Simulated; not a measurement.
# One crystal, many levels of theory: SnSSe/SnSSe (1T multilayer), part 2 of 2

What gap does each level of theory give for SnSSe/SnSSe (1T multilayer), and in what time?

Density functionals, hybrids and G0W0, plane waves, PAW. Known limits of the many-body steps: finite bands, screening cutoff and k mesh; no spin-orbit coupling in G0W0; screening cutoff under 40 eV in some runs.

So far. Step 3 (PBE+SOC on the 6×6×1 mesh): Over mesh and listed points the gap is 0.679 eV, from k = Γ to k = (0.500, 0.000, 0.000). The least direct gap found is 1.179 eV, at k = (0.500, 0.000, 0.000). PBE+SOC against PBE: 0.679 − 0.812 = −0.133 eV. Mesh, set of files and cutoff are the same, but the valence top lies at another k point, so this need not be the shift of one pair of states.

### Step 5. G0W0@PBE, 6×6×1 mesh, 598 empty bands, screening to 65 eV, PAW set soft_1 files

G0W0 replaces the xc potential by a self-energy built once from the orbitals of the start. Levels are corrected in the window of bands that the input names, at points of the mesh.

This step: G0W0 on PBE, plane waves, PAW; PAW set soft_1.

Contents of input.yaml:

```yaml
crystal:
  lattice:
    - [3.7538107982, 0.0, 0.0]
    - [-1.8769053991, 3.2508955122, 0.0]
    - [0.0, 0.0, 41.2]
  atoms:
    - { symbol: Sn, position: [0.0, 0.0, 0.4302469674] }
    - { symbol: S, position: [0.3333333333, 0.6666666667, 0.4656831609] }
    - { symbol: Se, position: [0.6666666667, 0.3333333333, 0.391043092] }
    - { symbol: Sn, position: [0.0, 0.0, 0.5735173922] }
    - { symbol: S, position: [0.3333333333, 0.6666666667, 0.608956908] }
    - { symbol: Se, position: [0.6666666667, 0.3333333333, 0.5343560143] }
  periodic: [true, true, false]
kpoints:
  mp_grid: { grid: [6, 6, 1] }
hamiltonian:
  xc: pbe
  pseudopotentials: { kind: paw, paw: { folder: soft_1 } }
scf:
  occupations: { method: fixed }
  convergence: { dr2_threshold: 1.0e-10 }
gw:
  n_empty_bands: 598
  ecut_chi: 65.0
  qp_bands: [v2, c2]
  qp_kpoints: band_edges
  screening: { model: contour_deformation }
```

The run is started by

```
dft run input.yaml --threads 4 --pin off --max-ram 17510MiB --backend cpu --events-out ev --progress --plain --runs-dir out
```

Numbers of over 12 decimals in the logs are rounded to 6 here.

Output:

```text
[...]
Crystal: 6 atoms, lattice volume = 502.774 Å³
Basis set: ecut = 420 eV, 9893 PW (Γ)
Bands: 44, of which v1, the nominal top of the filled ones, is band 36 counted from 1 (35 counted from 0)
Symmetry: 6 space group operations
[...]
k-points: 7 of 36 (time reversal used)
[...]
1    38     -3.6980   -11.8399    -3.2723   -15.7434  0.7320    -3.0518    -3.0668  root
[...]
6    35     -6.8464   -17.5356     2.2725   -14.8793  0.7010    -7.2368    -7.2302  root
     6    36     -6.7220   -17.4052     2.0138   -15.0059  0.7144    -7.1138    -7.1075  root
     6    37     -4.5349   -10.8861    -3.0425   -14.4782  0.7411    -3.9756    -3.9853  root
     6    38     -3.8686   -11.4717    -3.3762   -15.4769  0.7235    -3.2170    -3.2396  root
[key lines of the parts left out:]
SCF converged after 16 iterations
Free energy (F): -24792.876062 eV
Fermi energy:    -6.116154 eV
```

Wall time 19 min (4 threads of Arm Neoverse V1, shared host); peak memory 8.1 GiB.

Numbers from this step:

```yaml
bands_summed: 634
plane_waves_in_the_screening_matrix: 637
g0w0_gap_over_the_corrected_points: 1.632 eV
k_of_the_valence_top: 0, 0, 0
k_of_the_conduction_bottom: 0, -0.5, 0
starting_gap_on_the_mesh: 0.8123 eV
z_at_the_valence_top: 0.7273
z_at_the_conduction_bottom: 0.7498
least_direct_g0w0_gap_over_the_corrected_points: 2.007 eV
```

Over 6 of 7 irreducible mesh points the G0W0 gap is 1.632 eV, from k = Γ to k = (0.000, -0.500, 0.000). The PBE gap of this run on the mesh is 0.812 eV. The two states that bound the G0W0 gap lie that far apart at the start, so the correction of the gap is 1.632 − 0.812 = +0.820 eV. The program's warnings for this run: metallic iterate.

### Step 6. All levels together

Each gap is the least one over the points named; times are wall times on shared hosts, not benchmarks. A G0W0 time includes the run's own self-consistent start. Runs with listed points see these and the mesh alone, so an edge that moves elsewhere is missed. Rows marked * are further runs, not shown as steps, whose inputs differ from the G0W0 step on the same start in the columns given; solver thresholds can differ too. Symmetry makes (0.500, 0.000, 0.000) and (0.000, -0.500, 0.000) one point.

```csv
level,mesh,"files, cutoff","bands summed, screening",points,gap (eV),valence top,conduction bottom,least direct gap (eV),time
PBE,6×6×1,"soft_1 PAW, 420 eV",-,mesh and path,0.812,"(0.050, 0.000, 0.000)","(0.500, 0.000, 0.000)",1.180,17 s
PBE+SOC,6×6×1,"soft_1 PAW, 420 eV",-,mesh and listed points,0.679,Γ,"(0.500, 0.000, 0.000)",1.179,62 s
HSE06,6×6×1,"soft_1 PAW, 420 eV",-,mesh and listed points,1.470,"(0.050, 0.000, 0.000)","(0.500, 0.000, 0.000)",1.884,4.8 min
G0W0@PBE*,6×6×1,"soft_1 PAW, 420 eV","282, 36 eV",6 of 7 irreducible mesh points,1.612,Γ,"(0.000, -0.500, 0.000)",2.011,3.2 min
G0W0@PBE,6×6×1,"soft_1 PAW, 420 eV","634, 65 eV",6 of 7 irreducible mesh points,1.632,Γ,"(0.000, -0.500, 0.000)",2.007,19 min
```

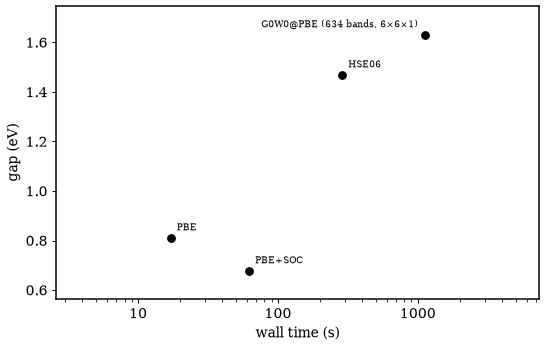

Gap against wall time for the runs shown as steps.

### Step 7. What came out

```yaml
pbe_over_mesh_and_path: 0.812 eV
pbe_soc_over_mesh_and_listed_points: 0.679 eV
hse06_over_mesh_and_listed_points: 1.470 eV
g0w0_pbe_634_bands_6x6x1_over_6_of_7_irreducible_mesh_points: 1.632 eV
known_limits: finite bands, screening cutoff and k mesh; no spin-orbit coupling in G0W0; screening cutoff under 40 eV in some runs
```

**Reading.** The rows run from 0.679 eV (PBE+SOC) to 1.632 eV (G0W0@PBE (634 bands, 6×6×1)). They differ in bands and screening cutoff of G0W0 and the points over which the gap was sought as well as in level, so only pairs that share these are like for like. HSE06 against PBE: 1.470 − 0.812 = +0.658 eV, with the same mesh, files and cutoff, and both edges at the same k points. G0W0@PBE (634 bands, 6×6×1) moves the gap of its own start on the mesh by 1.632 − 0.812 = +0.820 eV, between the same two levels. Over mesh and path, PBE puts the valence top at k = (0.050, 0.000, 0.000), which is no corrected point. The start's gap on the mesh of the G0W0 run, 0.812 eV, is no wider than the 0.812 eV found there, so it is not shown that this mesh misses an edge. Levels at other points were not corrected, so a lower G0W0 gap elsewhere in the zone is not ruled out. What spin-orbit coupling does to the G0W0 levels was not computed, so no sum with the G0W0 gap is formed. For G0W0@PBE: from 282 bands and 36 eV to 634 bands and 65 eV the gap moves by 1.632 − 1.612 = +0.020 eV; bands and screening cutoff rise together, so their parts are not told apart. Two runs can't test a law of convergence, so the limit is not known. For G0W0@PBE (634 bands, 6×6×1): the program's warnings for this run: metallic iterate. For the further run with 282 bands on the 6×6×1 mesh, the program warns: metallic iterate. The G0W0 runs are scalar-relativistic. No pair of G0W0 runs that differ in the mesh alone is shown (6×6×1 is a supercell whose nearest images lie 23 Å apart), so the error from the mesh is not known here. G0W0 is shown with one set of atomic data (soft_1 PAW), so the error from the files is not known here. A screening cutoff under 40 eV is crude: G0W0@PBE with 282 bands at 36 eV.

[Paths, hosts, dates, memory and timing lines, banners, echoed tables and standing remarks are left out of the program output.]

[Logs are printed without paths, hosts, clocks, repeated set-up lines and the standing remarks that a program may print on its own settings, such as how far it seeks lower states.]

[Runs of the session that timed out or met a known fault of the program may be left out.]

[Cells called generated may have been cut or substituted from an entry of the Crystallography Open Database or the Materials Project.]

[Hosts, paths, dates, database ids (printed as entryN), source tags and the programs' standing remarks are cut or masked in the printed files.]
